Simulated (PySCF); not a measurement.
**Run report: C$_{3}$H$_{12}$OSi$_{2}$, spin–spin coupling calculation**

System: C$_{3}$H$_{12}$OSi$_{2}$.
Method: r2SCAN/STO-3G indirect spin-spin coupling, non-relativistic, gas phase (PySCF 2.14.0).

The run did not end well. The geometry comes from this level: GFN2-xTB, altered.

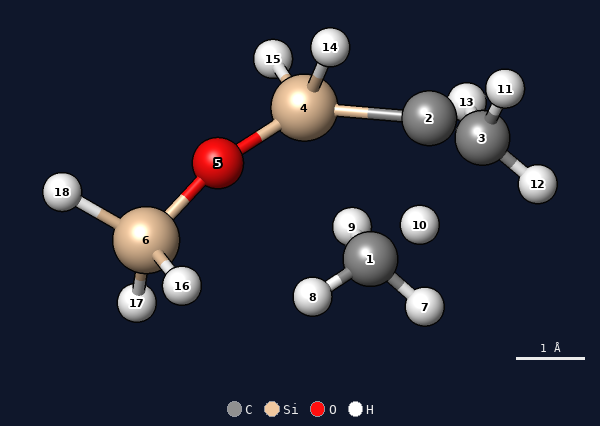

Figure 1. The input geometry (ball-and-stick view, seen at a tilt; atoms are numbered from 1 in the order of the input). Sticks are drawn by distance; a stretched bond gets none, so the picture shows separate pieces. Bond lengths as drawn: C–H 1.09 Å, C–Si 1.95 Å, H–Si 1.46 Å and O–Si 1.62 Å.

Outcome:

- outcome: not converged
- total energy: −765.848299 hartree
- HOMO: −1.67 eV
- LUMO: −1.62 eV
- dipole moment: 3.04 D
- hardware: 1 CPU thread, shared host
- wall time: 38 s
- peak memory: 0.51 GiB

What went wrong:

Some settings of this run were drawn to be unusual or wrong. The run did not converge. At least one of its steps failed, so the values that rest on that step are not results.

Input:
```
{"job": {"kind": "j", "xc": "r2SCAN", "basis": "STO-3G", "scf": {"max_cycle": 86}}, "charge": 0, "multiplicity": 1}
C     -0.808774     1.408010    -0.605714
C     -1.240456    -1.454770     0.374794
C     -2.421090    -0.504833    -0.501655
Si     0.317301    -1.208294    -0.774493
O      1.787252    -0.680028    -0.344268
Si     3.046018     0.177196     0.200487
H     -1.556836     2.079033    -0.183246
H      0.175750     1.768542    -0.315114
H     -0.885500     1.456366    -1.690515
H     -0.972012    -0.006721     0.980153
H     -2.596851    -1.514374    -0.137307
H     -3.185285     0.149830    -0.084007
H     -2.536369    -0.511992    -1.583502
H      0.188023    -2.537153    -0.174708
H      0.322662    -1.246757    -2.237790
H      2.973044     0.174325     1.660771
H      2.938617     1.537538    -0.328603
H      4.229906    -0.510988    -0.306207
```

The first line tells a small driver script what to run in PySCF; the rest is the geometry in Å.

Launch command:
```bash
OMP_NUM_THREADS=1 python <driver script> task.json out
```

Log:
```
final grid: 133152 points
cycle   1  E = -765.5501927986  dE =  3.198e-01  |g| = 8.090e-01  |ddm| = 4.934e+00
cycle   2  E = -763.1404167680  dE =  2.410e+00  |g| = 3.076e+00  |ddm| = 5.046e+00
cycle   3  E = -765.5398336462  dE = -2.399e+00  |g| = 7.557e-01  |ddm| = 3.662e+00
cycle   4  E = -765.4686296009  dE =  7.120e-02  |g| = 9.901e-01  |ddm| = 3.266e+00
cycle   5  E = -765.7377712683  dE = -2.691e-01  |g| = 4.838e-01  |ddm| = 3.189e+00
cycle   6  E = -765.8322533948  dE = -9.448e-02  |g| = 3.002e-01  |ddm| = 8.842e-01
cycle   7  E = -765.7194432080  dE =  1.128e-01  |g| = 4.950e-01  |ddm| = 3.200e+00
cycle   8  E = -765.8633515127  dE = -1.439e-01  |g| = 2.675e-01  |ddm| = 1.918e+00
cycle   9  E = -765.8378673266  dE =  2.548e-02  |g| = 3.513e-01  |ddm| = 3.164e+00
cycle  10  E = -765.7738639382  dE =  6.400e-02  |g| = 3.898e-01  |ddm| = 2.976e+00
[... 66 cycles left out ...]
cycle  77  E = -765.8567510938  dE = -9.055e-02  |g| = 2.279e-01  |ddm| = 2.850e+00
cycle  78  E = -765.7612261076  dE =  9.552e-02  |g| = 3.969e-01  |ddm| = 3.212e+00
cycle  79  E = -765.7649418651  dE = -3.716e-03  |g| = 3.993e-01  |ddm| = 1.666e-01
cycle  80  E = -765.7587240689  dE =  6.218e-03  |g| = 3.908e-01  |ddm| = 3.074e-01
cycle  81  E = -765.8180766518  dE = -5.935e-02  |g| = 3.321e-01  |ddm| = 1.147e+00
cycle  82  E = -765.8595390226  dE = -4.146e-02  |g| = 2.202e-01  |ddm| = 3.036e+00
cycle  83  E = -765.8152659943  dE =  4.427e-02  |g| = 3.446e-01  |ddm| = 2.485e+00
cycle  84  E = -765.8549411104  dE = -3.968e-02  |g| = 2.957e-01  |ddm| = 3.199e+00
cycle  85  E = -765.8787873937  dE = -2.385e-02  |g| = 1.967e-01  |ddm| = 3.416e-01
cycle  86  E = -765.8482990613  dE =  3.049e-02  |g| = 3.030e-01  |ddm| = 3.126e+00
SCF not converged, last energy = -765.8482990613
```

Hardware: one thread of Arm Neoverse V2. The machine was shared with other jobs.
